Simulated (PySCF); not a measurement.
# C4H10FNSi (SMILES N[Si]1(F)CCCC1): what the fields show

```xyz
17

N     2.2692   -0.8515    0.9231
Si    1.0630   -0.4648   -0.2364
F     1.7435   -0.9558   -1.6259
C    -0.6263   -1.2642    0.0889
C    -1.5613   -0.0789    0.3522
C    -1.1547    1.0706   -0.5715
C     0.3565    1.2932   -0.4315
H     2.1371   -0.6185    1.8918
H     3.2349   -0.7532    0.6584
H    -0.6458   -1.9668    0.9184
H    -0.9643   -1.8056   -0.7942
H    -2.6075   -0.3501    0.1974
H    -1.4494    0.2442    1.3900
H    -1.7170    1.9771   -0.3387
H    -1.3814    0.7900   -1.6022
H     0.7437    1.8477   -1.2840
H     0.5529    1.8986    0.4544
```

Geometry: GFN2-xTB.

The calculation used PBE0/pcSseg-1, SCF density, gas phase, non-relativistic (PySCF).

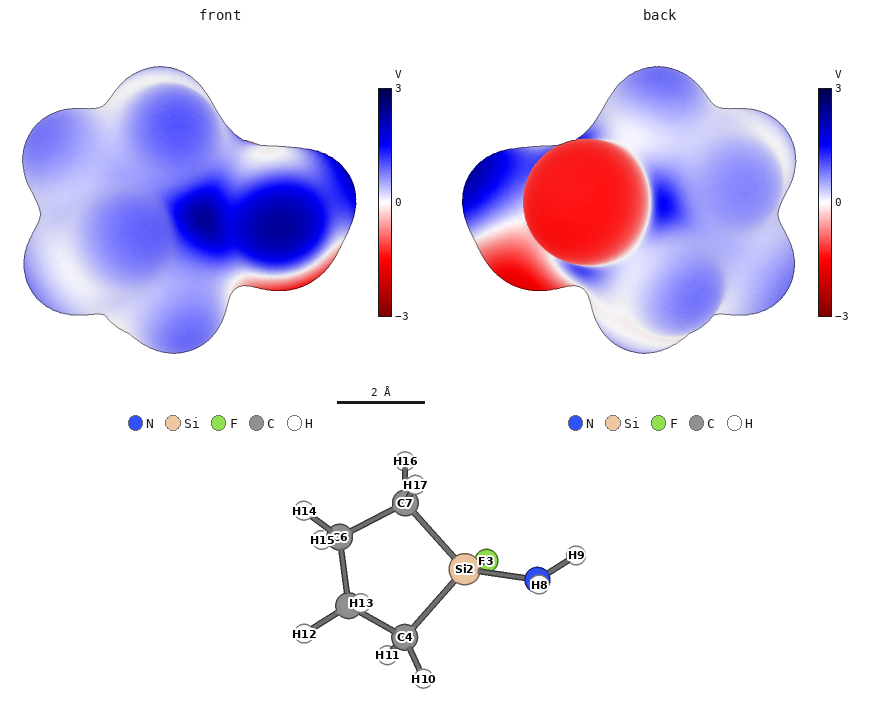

Figure 1. The molecular electrostatic potential painted on the density surface at 0.004 e/bohr³, seen from the front and from behind; the colour scale runs from red (negative) to blue (positive). The bare structure is drawn below in the same view.

Describe the electrostatic potential map.

The most negative region (about −1.6 V) lies over N1, the most positive (about +2.3 V) over Si2 and H8. N1 is a likely acceptor of a hydrogen bond.

How polar is the molecule by this calculation?

Its dipole moment is 2.34 D.

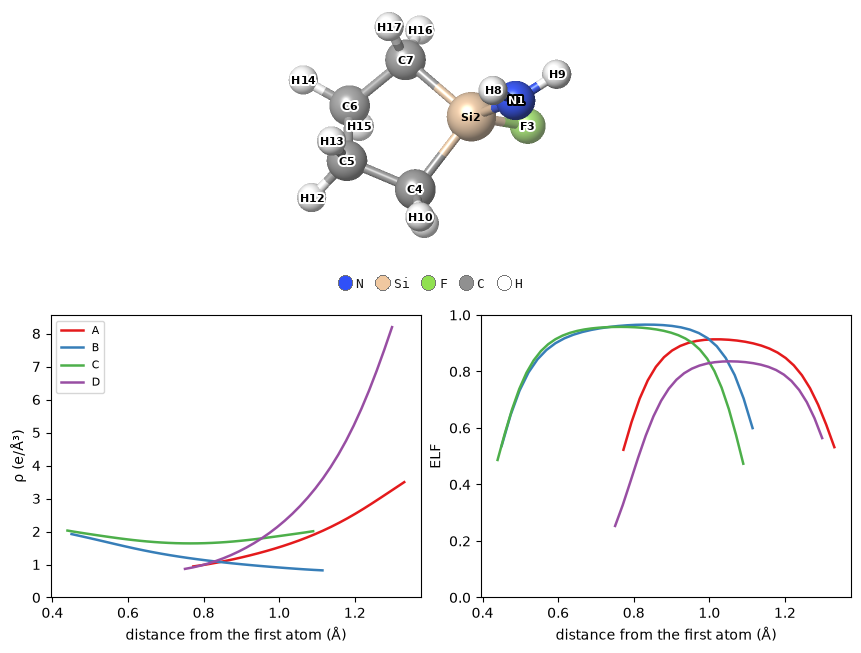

Figure 2. Total electron density and ELF along straight lines between neighbouring atoms. The curves leave out the atomic cores. The structure is drawn too.

Which curve belongs to which contact (C–C, C–Si, Si–F and Si–N)? The first atom named is at distance zero.

Curve A: Si–N (1.72 Å): ρ is about 1.1 e/Å³ halfway; the ELF peaks at about 0.90 between the atoms (a polar covalent bond). Curve B: C–Si (1.90 Å): the density is about 0.96 e/Å³ at the midpoint; the ELF peaks at about 0.95 between the atoms: a covalent bond. Curve C: C–C (1.53 Å): ρ at the midpoint is about 1.6 e/Å³; the ELF peaks at about 0.95 between the atoms, as expected for a shared electron pair. Curve D: Si–F (1.62 Å): the density is about 1 e/Å³ at the midpoint; the ELF peaks at about 0.85 in the valence shell of F, 0.6 Å from its nucleus, and is about 0.50 at the midpoint.

Cost: the PBE0/pcSseg-1 NMR shielding run behind this (17 atoms in its input) took 56 s of wall time on one thread of Arm Neoverse N1, with a peak memory of 0.81 GiB. The host was shared, so the time is rough.
